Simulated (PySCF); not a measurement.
Run report: C8H13NO3Si, NMR shielding calculation

The run: NMR shielding calculation of C8H13NO3Si, SMILES COC(=O)c1ncc([Si](C)(C)C)o1. Method and program: GIAO PBE0/6-31G* NMR shielding, non-relativistic, gas phase (PySCF 2.14.0).

The geometry comes from this level: GFN2-xTB. Figures and captions count atoms from 1; the log counts them from 0 in places.

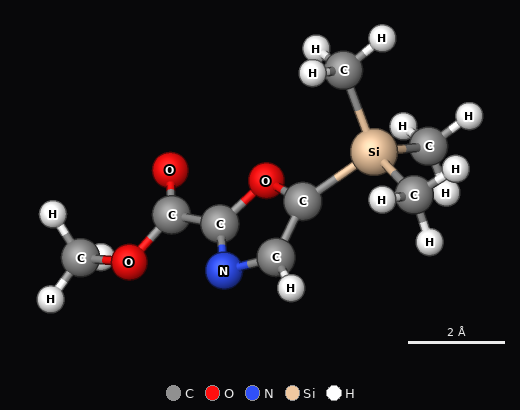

Figure 1. The structure as given in the input (ball-and-stick view, seen at a tilt). Bond lengths as drawn: C–C 1.37 to 1.47 Å, C–H 1.07 to 1.09 Å, C–N 1.30 to 1.35 Å, C–O 1.21 to 1.42 Å and C–Si 1.89 to 1.90 Å.

## Summary

```tsv
quantity	value
outcome	converged
total energy	−881.808511 hartree
HOMO	−7.00 eV
LUMO	−1.25 eV
dipole moment	1.91 D
isotropic shielding, C	44.7 to 199.3 ppm
isotropic shielding, O	−47.5 to 172.8 ppm
isotropic shielding, N	−14.8 ppm
isotropic shielding, Si	421.9 ppm
isotropic shielding, H	25.0 to 32.3 ppm
hardware	1 CPU thread, shared host
wall time	55 s
peak memory	1.1 GiB
```

## Input file
```
{"job": {"xc": "PBE0", "basis": "6-31G*", "kind": "nmr", "pop": false}, "charge": 0, "multiplicity": 1}
C      5.284567    -0.161231    -0.787584
O      4.032707     0.406194    -0.426798
C      2.974276    -0.389773    -0.578943
O      3.025169    -1.522310    -0.990964
C      1.730824     0.288186    -0.179992
N      1.599898     1.503813     0.275577
C      0.276623     1.655050     0.494617
C     -0.379913     0.495260     0.157406
Si    -2.179412    -0.086410     0.172665
C     -2.648056    -0.546498    -1.615427
C     -3.226324     1.363860     0.824798
C     -2.279820    -1.603156     1.320756
O      0.561467    -0.367182    -0.270937
H      6.028382     0.609272    -0.604081
H      5.280848    -0.451090    -1.840586
H      5.489001    -1.046911    -0.182099
H     -0.125481     2.570456     0.875512
H     -3.657057    -0.944281    -1.669352
H     -1.974858    -1.301642    -2.011133
H     -2.599009     0.315354    -2.275215
H     -2.927511     1.651042     1.828218
H     -4.278187     1.099261     0.860503
H     -3.131281     2.239946     0.190699
H     -2.020005    -1.347048     2.344182
H     -1.597417    -2.382755     0.994225
H     -3.280475    -2.024794     1.331911
```

The first line tells a small driver script what to run in PySCF; the rest is the geometry in Å.

Run as:
```bash
OMP_NUM_THREADS=1 python <driver script> task.json out
```

## What the program printed
```
coarse grid: 22696 points
cycle   1  E = -881.6879076838  dE =  2.181e+00  |g| = 1.077e+00  |ddm| = 4.987e+00
cycle   2  E = -881.2429138552  dE =  4.450e-01  |g| = 1.864e+00  |ddm| = 2.227e+00
cycle   3  E = -881.9056301080  dE = -6.627e-01  |g| = 3.484e-01  |ddm| = 1.607e+00
cycle   4  E = -881.9290265380  dE = -2.340e-02  |g| = 1.118e-01  |ddm| = 3.498e-01
cycle   5  E = -881.9311228182  dE = -2.096e-03  |g| = 3.759e-02  |ddm| = 9.758e-02
cycle   6  E = -881.9314080454  dE = -2.852e-04  |g| = 1.250e-02  |ddm| = 3.720e-02
cycle   7  E = -881.9314398302  dE = -3.178e-05  |g| = 4.648e-03  |ddm| = 1.320e-02
cycle   8  E = -881.9314442377  dE = -4.407e-06  |g| = 7.957e-04  |ddm| = 3.722e-03
final grid: 216048 points
cycle   9  E = -881.8084561815  dE = -2.413e-05  |g| = 1.601e-02  |ddm| = 3.133e-02
cycle  10  E = -881.8083759827  dE =  8.020e-05  |g| = 2.580e-02  |ddm| = 3.014e-02
cycle  11  E = -881.8085070757  dE = -1.311e-04  |g| = 4.465e-03  |ddm| = 2.033e-02
cycle  12  E = -881.8085114115  dE = -4.336e-06  |g| = 6.090e-04  |ddm| = 3.773e-03
cycle  13  E = -881.8085114829  dE = -7.139e-08  |g| = 1.511e-04  |ddm| = 5.543e-04
cycle  14  E = -881.8085114864  dE = -3.548e-09  |g| = 8.151e-05  |ddm| = 1.791e-04
cycle  15  E = -881.8085114877  dE = -1.226e-09  |g| = 2.664e-05  |ddm| = 7.646e-05
cycle  16  E = -881.8085114878  dE = -1.489e-10  |g| = 5.132e-06  |ddm| = 2.639e-05
```

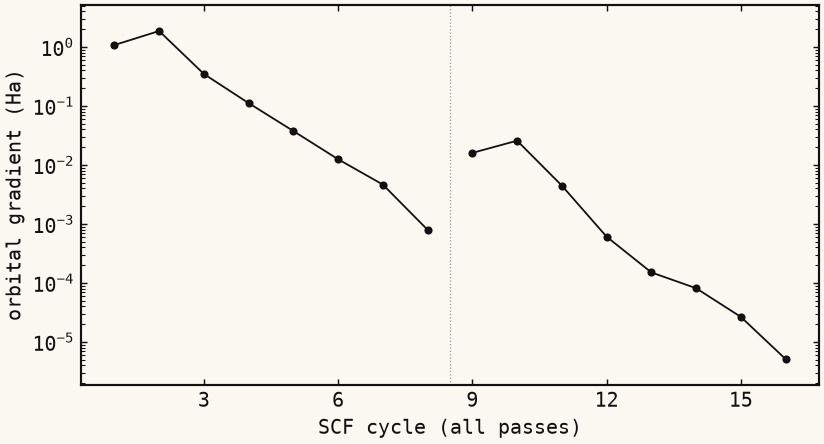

Figure 2. Convergence of the self-consistent field: orbital gradient against the SCF cycle. The dotted line marks the change from a coarse to the final integration grid. The first 8 cycles use a coarse grid, the final grid takes over at cycle 9, and the field converges after 16 cycles in all.

```
converged SCF energy = -881.8085114878

GIAO shielding tensors (ppm)
atom      isotropic    diamagn.    paramagn.     s11        s22        s33       span
  0 C      144.957     236.835     -91.878    117.472    131.216    186.183     68.712
  1 O      172.783     393.133    -220.351      7.006    254.520    256.822    249.817
  2 C       46.795     251.541    -204.746    -43.068     91.108     92.344    135.412
  3 O      -47.531     402.563    -450.093   -297.160   -187.084    341.653    638.814
  4 C       45.510     257.655    -212.145    -10.991     57.472     90.048    101.039
  5 N      -14.831     334.347    -349.179   -239.132    -64.926    259.563    498.695
  6 C       63.136     263.457    -200.321    -18.076     71.821    135.664    153.740
  7 C       44.676     258.052    -213.376    -33.549     41.693    125.883    159.432
  8 Si     421.862     885.870    -464.009    398.836    425.439    441.309     42.473
  9 C      196.688     252.958     -56.270    193.315    195.155    201.595      8.280
 10 C      199.265     251.570     -52.305    196.239    197.522    204.035      7.795
 11 C      196.680     253.155     -56.475    193.305    195.141    201.595      8.290
 12 O       25.421     405.153    -379.732   -133.685    -42.778    252.725    386.411
 13 H       28.571      25.690       2.880     24.617     27.401     33.694      9.077
 14 H       28.325      24.808       3.517     24.530     26.394     34.052      9.522
 15 H       28.322      24.898       3.424     24.531     26.391     34.045      9.514
 16 H       25.030      33.701      -8.672     21.596     24.016     29.477      7.881
 17 H       32.254      29.910       2.345     27.923     29.490     39.351     11.428
 18 H       31.807      32.981      -1.174     26.662     30.275     38.483     11.821
 19 H       32.298      31.856       0.442     28.177     29.932     38.786     10.609
 20 H       32.032      31.237       0.796     27.936     29.396     38.765     10.829
 21 H       32.187      28.896       3.291     27.480     29.920     39.162     11.682
 22 H       32.032      31.121       0.911     27.940     29.396     38.761     10.821
 23 H       32.299      32.105       0.195     28.178     29.934     38.785     10.607
 24 H       31.807      33.127      -1.321     26.662     30.279     38.479     11.817
 25 H       32.255      30.031       2.224     27.922     29.488     39.355     11.433
```

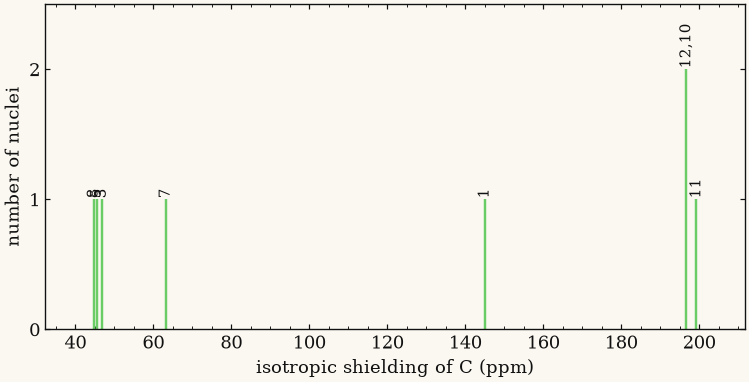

Figure 3. Isotropic shieldings of the carbon nuclei in this fixed geometry, labelled by atom number; shielding grows to the right, so chemical shift grows to the left. The least shielded is C8 (44.7 ppm), the most shielded C11 (199.3 ppm).

Hardware used: one thread of Arm Neoverse V1. The machine was shared with other jobs.
